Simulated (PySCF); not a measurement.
EPR calculation of C4H4ClGeO2

System: C4H4ClGeO2, multiplicity 2.
Method: UKS B3LYP, def2-TZVP-core on Ge, pcH-1 on C Cl H O, non-relativistic, mean-field spin-orbit, GIAO (PySCF 2.14.0).

It belongs to a series of runs on one base structure; here: H removed from Ge.

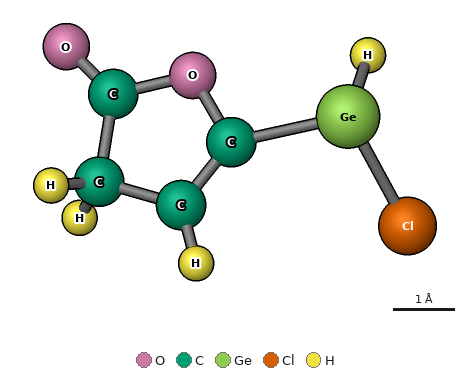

Figure 1. The input geometry (ball-and-stick view, seen at a tilt). Sticks mark near contacts. Bond lengths as drawn: Cl–Ge 2.14 Å, C–C 1.33 to 1.52 Å, C–Ge 2.00 Å, C–H 1.07 to 1.09 Å, C–O 1.19 to 1.38 Å and Ge–H 1.59 Å.

### Input
```
{"job": {"kind": "epr", "basis": "pcH-1"}, "charge": 0, "multiplicity": 2}
O     -2.048290     0.323932     1.990347
C     -1.299679     0.124179     1.082323
C     -1.597026     0.063190    -0.405879
C     -0.248175    -0.239403    -0.972224
C      0.630362    -0.280340     0.029475
Ge     2.592097    -0.626065     0.246813
Cl     3.412659     0.499106    -1.376658
O      0.033113    -0.083307     1.255908
H     -2.007754     1.016775    -0.744664
H     -2.338734    -0.708254    -0.623256
H     -0.036313    -0.378258    -2.014021
H      2.908938     0.287761     1.505810
```

The first line tells a small driver script what to run in PySCF; the rest is the geometry in Å.

Launched with:
```bash
OMP_NUM_THREADS=1 python <driver script> task.json out
```

### The program's output
```
UKS, coarse grid
  cycle   1  E = -2842.29542318  |g| = 1.50e+00
  cycle   2  E = -2841.00481803  |g| = 1.91e+00
  cycle   3  E = -2842.20083308  |g| = 9.45e-01
  cycle   4  E = -2842.51872618  |g| = 3.01e-01
  cycle   5  E = -2842.53704521  |g| = 1.88e-01
  cycle   6  E = -2842.54974871  |g| = 5.32e-02
  cycle   7  E = -2842.55085292  |g| = 1.76e-02
  cycle   8  E = -2842.55099858  |g| = 7.83e-03
  cycle   9  E = -2842.55102494  |g| = 2.56e-03
  cycle  10  E = -2842.55102780  |g| = 1.34e-03
  cycle  11  E = -2842.55103044  |g| = 5.04e-04
UKS, final grid
  cycle   1  E = -2842.55103999  |g| = 3.99e-04
  cycle   2  E = -2842.55104006  |g| = 5.39e-04
  cycle   3  E = -2842.55104018  |g| = 1.58e-04
  cycle   4  E = -2842.55104021  |g| = 1.29e-04
  cycle   5  E = -2842.55104025  |g| = 6.47e-05
  cycle   6  E = -2842.55104025  |g| = 3.13e-05
  cycle   7  E = -2842.55104025  |g| = 6.80e-06
E = -2842.55104025 Eh   <S^2> = 0.7534 (exact 0.7500)
g shifts (ppm)      1          2          3
  rmc          -186       -186       -186
  gc             -5         -1         -4
  oz_so        -166       9491      15844
  total        -357       9304      15653
hyperfine (MHz)  atom isotope    a_iso     a_fc   dipolar eigenvalues
    0   17O      -0.15      -0.16     -2.00      0.48      1.52
    1   13C       3.47       3.47     -0.75     -0.34      1.09
    2   13C      -3.13      -3.10     -0.86     -0.37      1.23
    3   13C       8.44       8.64     -8.54     -7.55     16.09
    4   13C      68.29      68.06    -11.70     -4.30     16.00
    5  73Ge    -307.83    -310.60    -53.91     25.96     27.94
    6  35Cl      13.71      11.59    -25.51    -22.71     48.22
    7   17O     -12.99     -12.98     -3.28      0.50      2.78
    8    1H       9.13       9.13     -1.12     -0.89      2.01
    9    1H      14.97      14.97     -1.20     -0.38      1.58
   10    1H      -5.15      -5.13     -2.46     -1.56      4.02
   11    1H     229.77     229.71     -4.46     -1.21      5.67
```

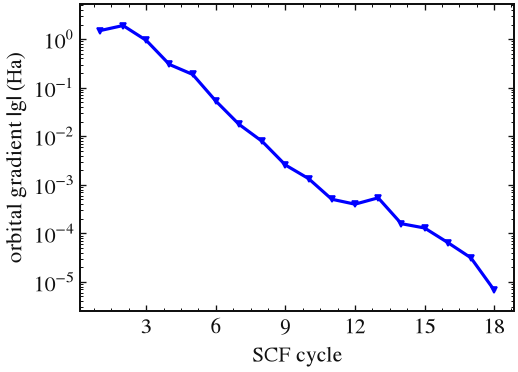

Figure 2. Convergence of the self-consistent field: orbital gradient |g| against the SCF cycle. All cycles printed in the log are drawn one after another.

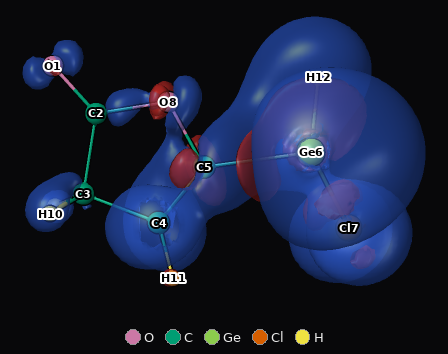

Figure 3. Isosurfaces of the spin density (α minus β) at +0.004 (blue) and −0.004 e/Å³ (red), seen face on. The unpaired spin (1 electron) lies mostly on Ge6 (about 0.6), Cl7 (about 0.1) and H12 (about 0.1), in electrons by Hirshfeld's partition.

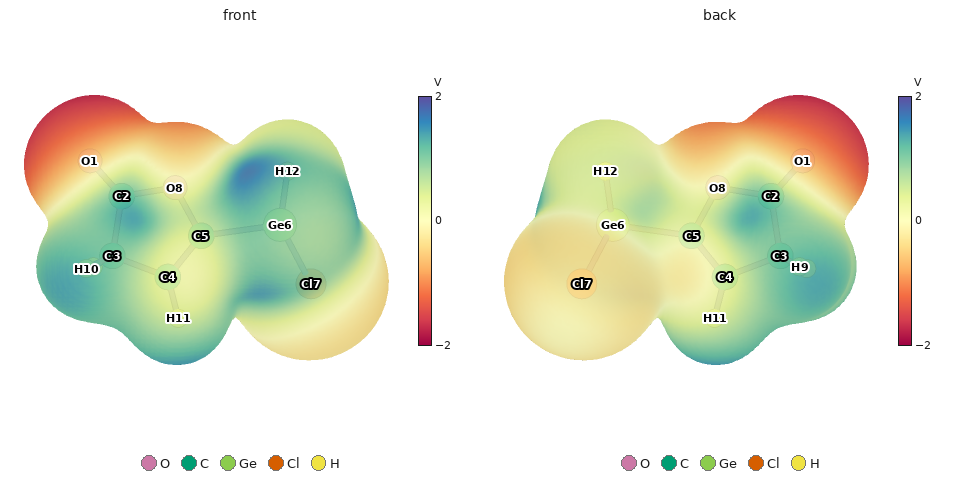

Figure 4. The molecular electrostatic potential painted on the density surface at 0.002 e/bohr³, seen face on and from behind; red is negative and blue positive.

### Summary

| quantity | value |
| --- | --- |
| outcome | converged |
| total energy | −2842.551040 hartree |
| ⟨S²⟩ | 0.753 |
| isotropic g | 2.0105 |
| hardware | 1 CPU thread, shared host |
| wall time | 3.9 min |
| peak memory | 1.3 GiB |

Hardware used: one thread of Arm Neoverse V2. The machine was shared with other jobs.
